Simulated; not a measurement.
## Electronic structure of C10H15Cl3Hf (HfCp*Cl3) in real space

Input

```
crystal:
  periodic: [false, false, false]
  atoms:
    - {symbol: Hf, position_ang: [0.002988, -0.010685, -1.861848]}
    - {symbol: C, position_ang: [-1.530966, -2.242248, 0.469535]}
    - {symbol: C, position_ang: [-0.690099, -1.008490, 0.329042]}
    - {symbol: C, position_ang: [0.747336, -0.964350, 0.319242]}
    - {symbol: C, position_ang: [1.663994, -2.152798, 0.344913]}
    - {symbol: C, position_ang: [1.151710, 0.415967, 0.326276]}
    - {symbol: C, position_ang: [2.558978, 0.920900, 0.447144]}
    - {symbol: C, position_ang: [-0.036231, 1.225309, 0.319854]}
    - {symbol: C, position_ang: [-0.081923, 2.722640, 0.403338]}
    - {symbol: C, position_ang: [-1.173718, 0.345222, 0.318452]}
    - {symbol: C, position_ang: [-2.613127, 0.766427, 0.370666]}
    - {symbol: H, position_ang: [-1.693324, -2.471599, 1.544916]}
    - {symbol: H, position_ang: [-1.052196, -3.125086, 0.005622]}
    - {symbol: H, position_ang: [-2.525618, -2.123261, -0.000686]}
    - {symbol: H, position_ang: [2.635023, -1.931291, -0.139313]}
    - {symbol: H, position_ang: [1.220065, -3.024694, -0.175443]}
    - {symbol: H, position_ang: [1.876333, -2.466757, 1.390484]}
    - {symbol: H, position_ang: [2.681623, 1.921264, -0.011520]}
    - {symbol: H, position_ang: [2.843457, 1.009168, 1.518351]}
    - {symbol: H, position_ang: [3.285205, 0.243467, -0.040761]}
    - {symbol: H, position_ang: [0.812992, 3.189881, -0.052980]}
    - {symbol: H, position_ang: [-0.119424, 3.050508, 1.465427]}
    - {symbol: H, position_ang: [-0.971417, 3.136807, -0.109072]}
    - {symbol: H, position_ang: [-2.780203, 1.725007, -0.157353]}
    - {symbol: H, position_ang: [-2.944102, 0.900036, 1.423837]}
    - {symbol: H, position_ang: [-3.280312, 0.010286, -0.088298]}
    - {symbol: Cl, position_ang: [2.195533, 0.049916, -2.785154]}
    - {symbol: Cl, position_ang: [-1.176160, 1.841968, -2.782740]}
    - {symbol: Cl, position_ang: [-1.006419, -1.953522, -2.791888]}
basis:
  gaussian: {orbitals: def2-SVP, initial_orbitals: start.molden}
hamiltonian: {xc: pbe0, dispersion: d4}
scf: {omitted_lower_state_checks: [starts]}
output: {orbitals: {seedname: orbitals}}
```

Run with:

```sh
dft run in.yaml --threads 4 --pin off --events-out ev --progress --plain --max-ram 6963MiB
```

Geometry: PBE-D4/def2-SVP; core potentials replace the inner electrons of Hf.

These are results of RKS PBE0-D4/def2-SVP, not measurements.

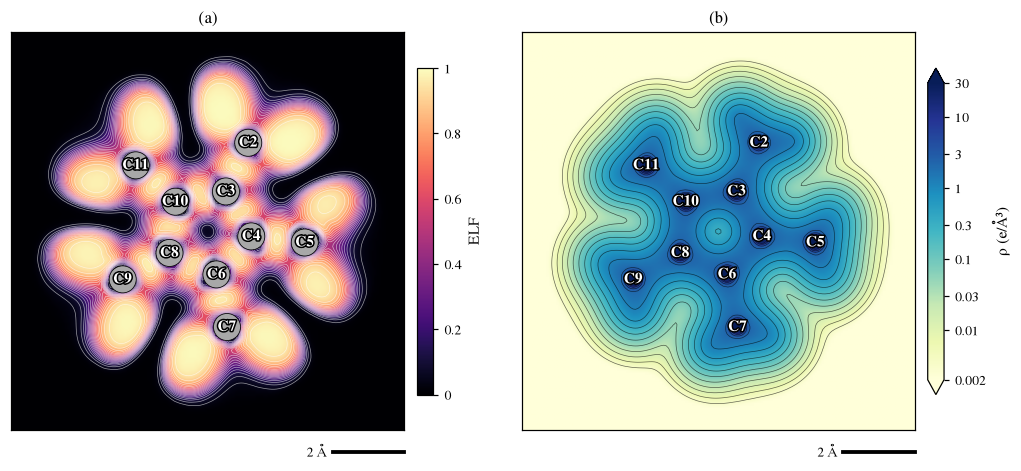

Figure 1. (a) electron localisation function; (b) electron density on the plane of atoms C4, C6 and C8. Grey discs cover the atomic cores in the ELF map.

What do the fields say about this system?

Answer. The plane passes through C nuclei. C–C (1.44 Å): ρ at the midpoint is about 1.9 e/Å³; the ELF peaks at about 0.95 between the atoms: a covalent bond. C–C (1.50 Å): the density is about 1.7 e/Å³ at the midpoint; the ELF peaks at about 0.95 between the atoms: a covalent bond.

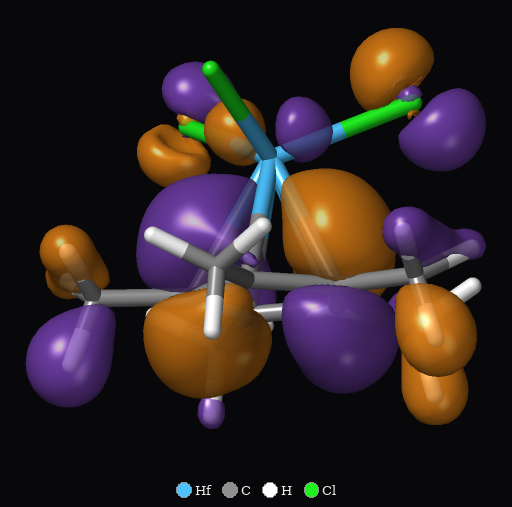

Figure 2. The HOMO−1 at ±0.08 Å⁻³ᐟ² (orange and purple are the two phases), seen from one side.

What is the character of this orbital?

Answer. Its weight (Hirshfeld) is mainly on C4 (about 20 %), C10 (about 15 %), C8 (about 10 %), Hf1 (about 10 %), C6 (about 5 %) and Cl28 (about 5 %). Its energy is −7.13 eV.

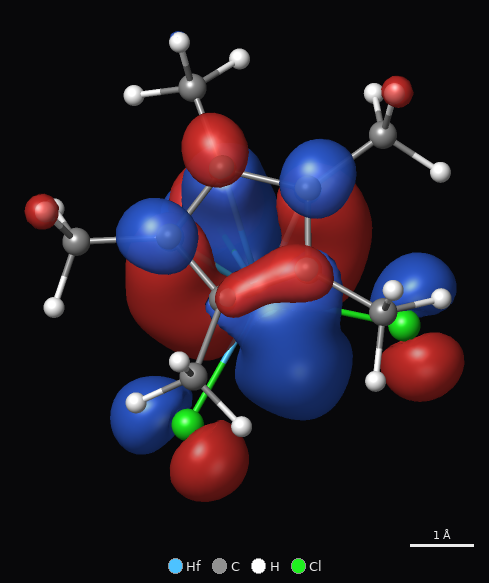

Figure 3. One frontier orbital at ±0.08 Å⁻³ᐟ² (blue and red are the two phases), seen at a tilt.

Which orbital is it: HOMO or LUMO?

Answer. The LUMO, at −1.40 eV. By Hirshfeld shares it lies mainly on Hf1 (about 50 %), Cl27 (about 10 %) and Cl28 (about 5 %).

The PBE0-D4/def2-SVP single point behind this (29 atoms in its input) needed 23 s on 4 threads of Arm Neoverse V1. The host was shared with other jobs. The program was a development build.
